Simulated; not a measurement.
## Single-point calculation, with input and output: Cs

System: Cs (1 atom in the cell).
Method: DFT, PBEsol, all-electron PAW with datasets made for the crystal, scalar-relativistic, no spin polarisation.

It belongs to a series of runs on one base structure; here: crystal datasets.

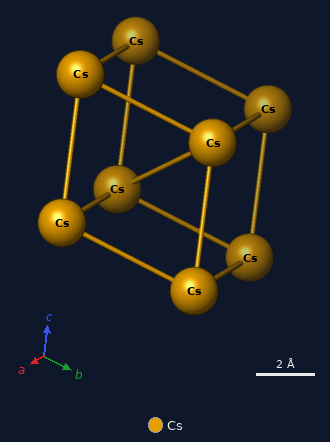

Fig. 1: The structure as given in the input (ball-and-stick view of the cell of the calculation, seen slightly off an axis).

**The input**
```yaml
crystal:
  lattice:
    - [-3.0225, 3.0225, 3.0225]
    - [3.0225, -3.0225, 3.0225]
    - [3.0225, 3.0225, -3.0225]
  atoms:
    - { symbol: Cs, position: [0.0, 0.0, 0.0] }
kpoints:
  mp_grid: { grid: [12, 12, 12] }
scf:
  occupations: { method: fermi_dirac, width: 0.05 }
hamiltonian:
  xc: pbesol
  pseudopotentials: { kind: all_electron, datasets: crystal }
output:
  forces: true
  stress: true
  eigenvalues: true
```

Run on 1 thread of Arm Neoverse V2, 24 GiB of memory available, shared host.

Command:
```bash
dft run input.yaml --threads 1 --pin off --max-ram 3072MiB --backend cpu --events-out ev --progress --plain --runs-dir out
```

**Output**
```
hamiltonian.pseudopotentials.datasets: crystal makes datasets for this crystal and solves the spheres of its atoms anew in each pass: cutoff 160.0 eV, the density's 640.0 eV; recipe 2a352524f32c.33, for an error of 0.50 meV an atom under PBE, 0.5 meV for the cell; an energy difference from a run of another recipe may be off by several times the error for the cell, under r2SCAN by more, where some 0.1 meV an atom stays at smaller errors; Cs in spheres of 1.376 Å, 9 of its electrons in bands
Engine: dft, aarch64-unknown-linux-gnu
Pseudopotentials: kind: all_electron
Pseudopotential: Cs, paw, valence charge 9, recommended cutoff 160 eV (normal), crystal/all_electron/pbesol/scalar/gaussian/Cs, Koelling and Harmon's equation, gaussian nucleus
Functional definition: PBEsol
  exchange = pbesol_x
  correlation = pbesol_c
Crystal: 1 atoms, lattice volume = 110.448 Å³
Basis set: ecut = 160 eV, 531 PW (Γ), exchange–correlation on 48×48×48 points (8 copies of the dense FFT grid, shifted against one another)
Bands: 9, of which v1, the nominal top of the filled ones, is band 5 counted from 1 (4 counted from 0)
Symmetry: 48 space group operations
Space group: Im-3m (ITA 229), of the structure as read, at distance tolerance 4.8e-5 Å
k-points: 72 of 1728
Non-local potential: Cs, projectors of the file, l = 0: 2, l = 1: 2, l = 2: 2
PAW form: soft (Blöchl's): semilocal exchange-correlation on the pseudo side does not see the compensation charge
PAW one-centre angular grid: Cs, 110 points (default); XC on its mesh's 1853 points in the sphere
Initial density: superposition of atomic densities (neutral atoms: chi_scale 0, normalization atom)
Initial wavefunctions: pseudopotential atomic-orbital guess
Functional: x = pbesol(κ = 0.804, μ = 0.12345679012345678), c = pbesol(β = 0.046)
iter 1 solved again at ethr=2.35e-4 eV; its pass at ethr=1.00e-1 eV (dr2=2.11e-2 eV) is discarded
SCF iter   1: F=—  HF=-211800.621083 eV  |F-HF|=—  |Δ(HF+E_count)|=         —  Δρ=2.46e-3  dr2=2.18e-2  ethr=2.35e-4  ⟨swp⟩=7.5  Hψ=5341  notcnv=0
preconditioner: auto → Kerker (q_TF=auto, 1.796 Å⁻¹)  [metal: Δε(μ)=0.056 eV  Ē_g=2.758 eV  σ=0.050 eV  W_gap=0.27  n_scr=12 (ndim 8)  ℏωp=3.5 eV  f_vac=0.000  D(μ)=1.61/eV (n_scr^D=12)]
SCF iter   2: F=—  HF=-211800.614822 eV  |F-HF|=—  |Δ(HF+E_count)|=   6.26e-3  Δρ=1.64e-3  dr2=1.13e-2  ethr=2.35e-4  ⟨swp⟩=2.0  Hψ=1017  notcnv=0
iter 3 solved again at ethr=1.17e-5 eV; its pass at ethr=1.25e-4 eV (dr2=1.05e-3 eV) is discarded
SCF iter   3: F=—  HF=-211800.611645 eV  |F-HF|=—  |Δ(HF+E_count)|=   3.18e-3  Δρ=6.44e-4  dr2=1.06e-3  ethr=1.17e-5  ⟨swp⟩=2.0  Hψ=2931  notcnv=0
SCF iter   4: F=—  HF=-211800.611712 eV  |F-HF|=—  |Δ(HF+E_count)|=   6.72e-5  Δρ=3.63e-4  dr2=3.81e-4  ethr=1.17e-5  ⟨swp⟩=2.0  Hψ=992  notcnv=0
SCF iter   5: F=—  HF=-211800.611772 eV  |F-HF|=—  |Δ(HF+E_count)|=   5.99e-5  Δρ=6.08e-5  dr2=7.92e-6  ethr=4.24e-6  ⟨swp⟩=2.0  Hψ=993  notcnv=0
SCF iter   6: F=—  HF=-211800.611777 eV  |F-HF|=—  |Δ(HF+E_count)|=   5.59e-6  Δρ=2.95e-5  dr2=1.81e-6  ethr=8.80e-8  ⟨swp⟩=3.5  Hψ=1281  notcnv=0
SCF iter   7: F=—  HF=-211800.611779 eV  |F-HF|=—  |Δ(HF+E_count)|=   1.31e-6  Δρ=7.29e-6  dr2=7.42e-8  ethr=2.01e-8  ⟨swp⟩=2.8  Hψ=1050  notcnv=0
SCF iter   8: F=-211800.611779 eV  HF=-211800.611779 eV  |F-HF|=9.90e-9  |Δ(HF+E_count)|=   9.93e-8  Δρ=1.90e-6  dr2=6.41e-9  ethr=8.25e-10  ⟨swp⟩=3.0  Hψ=1061  notcnv=0
SCF 1 converged in 8 iterations: F = -211800.611779 eV  dr2 = 6.41e-9
  Residual-converged pass: ⟨swp⟩=3.7  Hψ=1340  notcnv=0  max |occ|·‖R‖ = 3.7e-6 eV (tolerance 3.7e-6 eV)  dr2=6.36e-9  dr2_onsite=9.33e-11  max |Δocc| = 1.8e-9
  greatest PAW one-centre occupation: 0.925 electrons in one spin orbital (limit 2), on the Cs atom at site 0 (counted from 0), in its partial waves of l = 0
SCF converged after 8 iterations
Free energy (F): -211800.611779 eV
Harris-Foulkes:  -211800.611779 eV  (|F-HF|=9.90e-9)
Internal energy: -211800.599365 eV  (E = F + TS)
E sigma→0 (E₀):  -211800.605572 eV
Entropy (-TS):   -0.012413 eV (-12.413 meV/atom)
Past the cutoff: the bands carry plane waves up to 1.75 times it, of which those up to 1.5 times it add -0.001140 eV an atom, each by itself; the spheres take 0.000342 eV an atom off the energy for waves past 1.75 times it
By the cutoff:   a pressure is off by up to 0.005 GPa (1.2 times the spheres' own share and the shells' term, over an atom's volume, and 0.004 GPa: a bound that held against runs at twice the plane waves)
Past the cutoffs: a stress includes 0.0003 GPa for waves and charges beyond them, in addition to the slope of what the spheres take
In the spheres:  the bands' charges fall short by 1.4e-6 e at most (sound up to 1e-3)
Fermi energy:    3.451174 eV
--- Per-component energies (eV) ---
  E_band       = -80.771779
  E_kinetic    = 159.627408
  E_local      = -372.165599  (includes V_loc(G=0)·N_el)
  E_nonlocal   = -1.242230
  E_hartree    = 137.249677
  E_xc         = -117.102951
  E_vxc        = -145.426876  (∫ρ·V_xc dr)
  E_paw        = -212117.082667  (= ΣΔE_a)
  E_vpaw       = -857.272498  (= ΣTr[D̂ρ^β])
  E_ewald      = -351.091596
  E_smearing   = -0.012413  (= −TS)
  E_closure    = 861.208592  (closes the sum)
  Σ components = -211800.611779   (vs F -211800.611779, Δ=0.00e0)
  The terms above E_closure are by the made datasets' own strengths, without shells solved beside the bands.
--- Forces (eV/Å), atoms counted from 1 ---
  atom   1  Cs    -0.00000000    -0.00000000    -0.00000000
  max |Σ_I F_I| component: 1.44e-32 eV/Å
--- Stress (GPa, compression-positive) ---
       -0.032363       0.000000       0.000000
        0.000000      -0.032363       0.000000
       -0.000000      -0.000000      -0.032363
  P = ⅓ Tr σ = -0.0324 GPa (-0.324 kbar)
--- Band table (eV; the first three rows and the last of 72) ---
  k-point 0: bands = ["-20.3743", "-7.0837", "-7.0837", "-7.0837", "1.7273", "5.9755", "5.9755"]
  k-point 1: bands = ["-20.3737", "-7.0948", "-7.0872", "-7.0837", "1.8076", "5.8858", "5.9010"]
  k-point 2: bands = ["-20.3722", "-7.1247", "-7.0969", "-7.0837", "2.0403", "5.6080", "5.6777"]
  k-point 71: bands = ["-20.3598", "-7.1963", "-7.1963", "-7.1963", "4.0776", "4.0776", "6.5375"]
```

**Results in brief**

```csv
quantity,value
outcome,converged
space group (tolerance 0.01 Å),Im-3m (229)
electrons in bands (core shells apart),9
free energy,−211800.6118 eV
Fermi energy,3.451 eV
pressure,−0.03 GPa
largest force (length of the vector),under 0.001 eV/Å
wall time,4.7 s
peak memory,0.34 GiB
```
